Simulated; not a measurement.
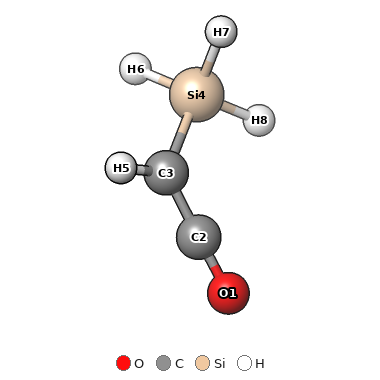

The system is C₂H₄OSi (SMILES O=C=C[SiH3]) with the probe HF; the picture shows it without the atoms that are moved over the map. 
- The probe is moved over a plane parallel to the molecule's main plane, 3.91 Å above it.
- First axis: x of the probe's F atom. Second axis: y of the probe's F atom.
- Nothing is relaxed (molecule and probe rigid, the probe upright with F nearest the plane).
- The scan uses a 19 × 15 grid.
- Points are written as (first, second).
- Energies are in cm⁻¹, from the lowest grid point.
- Computed with RKS PBE0-D4/def2-SVPD.

Range: x of the probe's F atom from −4.41 to 4.41 Å; y of the probe's F atom from −3.43 to 3.43 Å.

Predict the map.

Answer. The lowest grid point is at (0.98 Å, −0.49 Å). No other kind of well shows on this grid. The highest grid point, (−4.41 Å, −1.47 Å), lies 325 cm⁻¹ above the lowest. Fitted over the points near the minimum, the curvatures are about 0.0058 and 0.01 eV/Å² along the soft and the stiff direction.

| y of the probe's F atom ↓, x of the probe's F atom → | −3.92 | −2.94 | −1.96 | −0.98 | 0.00 | 0.98 | 1.96 | 2.94 | 3.92 |
| --- | --- | --- | --- | --- | --- | --- | --- | --- | --- |
| 3.43 | 244 | 215 | 177 | 141 | 120 | 118 | 134 | 159 | 186 |
| 2.94 | 247 | 212 | 165 | 122 | 97 | 95 | 113 | 142 | 174 |
| 2.45 | 251 | 211 | 155 | 105 | 77 | 72 | 90 | 122 | 159 |
| 1.96 | 258 | 212 | 147 | 91 | 61 | 52 | 66 | 98 | 140 |
| 1.47 | 267 | 218 | 143 | 82 | 50 | 36 | 44 | 73 | 116 |
| 0.98 | 278 | 227 | 145 | 78 | 43 | 23 | 29 | 52 | 93 |
| 0.49 | 289 | 239 | 152 | 79 | 39 | 13 | 22 | 36 | 74 |
| 0.00 | 301 | 253 | 164 | 86 | 37 | 5 | 19 | 29 | 66 |
| −0.49 | 311 | 268 | 183 | 98 | 39 | 0 | 18 | 38 | 73 |
| −0.98 | 318 | 283 | 205 | 118 | 50 | 5 | 23 | 57 | 91 |
| −1.47 | 322 | 295 | 228 | 145 | 73 | 27 | 38 | 76 | 114 |
| −1.96 | 323 | 302 | 248 | 174 | 106 | 65 | 67 | 100 | 139 |
| −2.45 | 322 | 306 | 263 | 202 | 143 | 107 | 107 | 130 | 163 |
| −2.94 | 318 | 306 | 273 | 225 | 177 | 148 | 145 | 160 | 186 |
| −3.43 | 312 | 304 | 279 | 242 | 206 | 182 | 177 | 187 | 204 |

The table holds every second grid line.

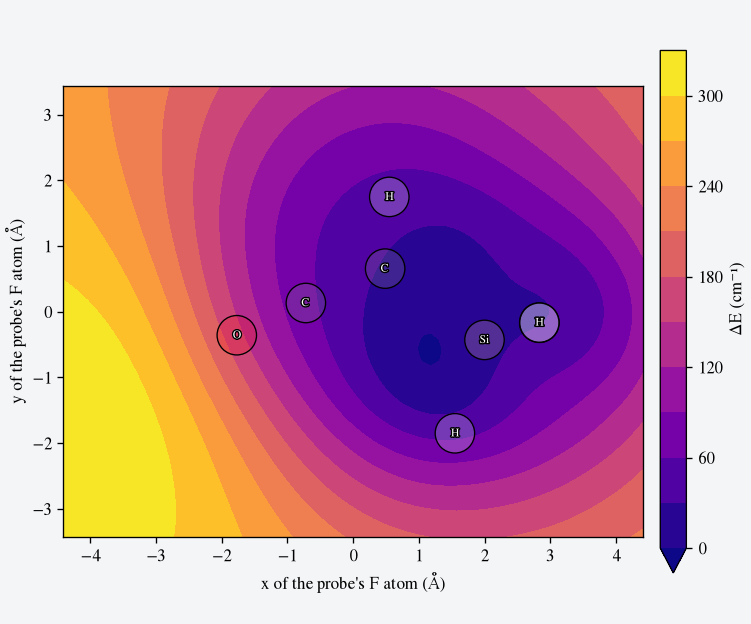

Drawn: filled contours, labelled circles for the molecule's atoms, projected on the plane. Between grid points the surface is interpolated.

Each point was launched as `dft run input.yaml --threads 1 --pin off --max-ram 2560MiB --backend cpu --events-out ev --progress --plain --runs-dir out`. Time for the 285 points that were run: 59 min on 1 thread of Arm Neoverse N1 (shared host).
